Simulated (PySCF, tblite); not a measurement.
# C5H11BClN: geometry, infrared bands and NMR shifts

What infrared bands and NMR shifts should C5H11BClN (`C#[N+][B@@H-](C)[C@H](C)CCl`) show?

Computed with tblite 0.8.0 and PySCF 2.14.0, with density-fitted response routines of our own, on a single molecule in the gas phase. Atoms are numbered from 0 throughout.

## 1. Starting geometry

19 atoms, charge 0, multiplicity 1; geometry from: force field or distance geometry start.

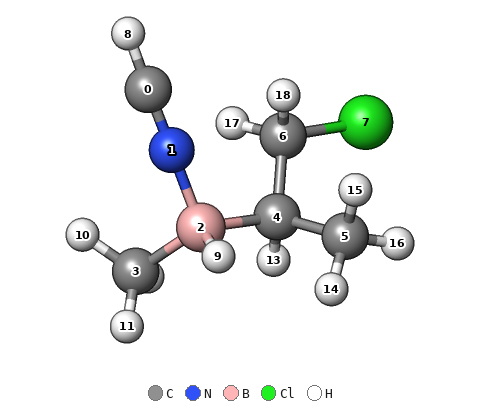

As it starts; carbon grey, nitrogen blue, boron pink, chlorine green, hydrogen white, atoms numbered; sticks join atoms by distance.

## 2. Optimising the geometry with GFN2-xTB

What the job is given:

```
{"job": {"kind": "relax", "xc": "GFN2-xTB", "basis": "xTB"}, "charge": 0, "multiplicity": 1}
C      1.777800    -0.496700     1.947400
N      1.340300    -0.122300     0.931200
B      0.798800     0.356500    -0.363000
C      1.548600    -0.443200    -1.511500
C     -0.795200     0.059100    -0.348600
C     -1.516300     1.388700    -0.184000
C     -1.151400    -0.873000     0.785400
Cl    -2.885800    -1.218600     0.829300
H      2.151100    -0.840300     2.885000
H      0.960200     1.534800    -0.410000
H      2.398700    -1.012200    -1.021200
H      1.931000     0.293100    -2.238000
H      0.917800    -1.233300    -1.972000
H     -1.040600    -0.334500    -1.348400
H     -1.030900     2.127100    -0.864700
H     -1.395100     1.773100     0.868600
H     -2.590200     1.304400    -0.401300
H     -0.602700    -1.825700     0.646000
H     -0.826200    -0.427800     1.762200
```

Run with:

```bash
$ OMP_NUM_THREADS=1 python probes_run.py task.json out
```

This one command runs all jobs of the session in turn.

**Question.** This job is followed by: GFN2-xTB harmonic vibrations, gas phase; GIAO PBE0/pcSseg-1 NMR shielding, non-relativistic, gas phase. Predict these results of the whole session: strongest single infrared mode (GFN2-xTB); zero-point energy (GFN2-xTB); 13C shifts against TMS (PBE0/pcSseg-1); 1H shifts against TMS (PBE0/pcSseg-1, means over atoms taken as alike); 15N shifts against NH3 (PBE0/pcSseg-1); 11B shifts against BF3·OEt2 (PBE0/pcSseg-1); 35Cl shifts against HCl (PBE0/pcSseg-1).

The runs gave:

```
                                                              quantity                                         value
                             strongest single infrared mode (GFN2-xTB)                         2226 cm⁻¹, 276 km/mol
                                          zero-point energy (GFN2-xTB)                                 95.5 kcal/mol
                                13C shifts against TMS (PBE0/pcSseg-1)              110.8, 57.9, 35.0, 18.7, 7.8 ppm
1H shifts against TMS (PBE0/pcSseg-1, means over atoms taken as alike)  4.16, 4.02, 3.07, 2.15, 1.15, 1.13, 0.07 ppm
                                15N shifts against NH3 (PBE0/pcSseg-1)                                     245.2 ppm
                           11B shifts against BF3·OEt2 (PBE0/pcSseg-1)                                     -31.2 ppm
                               35Cl shifts against HCl (PBE0/pcSseg-1)                                        73 ppm
```

**Reading.** Over 136 steps the energy fell by 0.638 eV; of the close pairs, B2–C3 changed most, 1.588 to 1.638 Å. All 51 modes are real, so the xTB geometry is a minimum. The strongest single mode, at 2226 cm⁻¹, moves mainly N1 and C0. GFN2-xTB is a fitted tight-binding method: band positions and strengths are rough. Its intensities can rank the bands wrongly. At PBE0/pcSseg-1: The largest span, 513 ppm, is at N1, where the paramagnetic term is -305 ppm.

Wall times with 19 atoms in the input: PBE0/pcSseg-1 NMR shielding in PySCF, 26 s, on one thread of Arm Neoverse V2. The hosts were shared, so the times are rough.
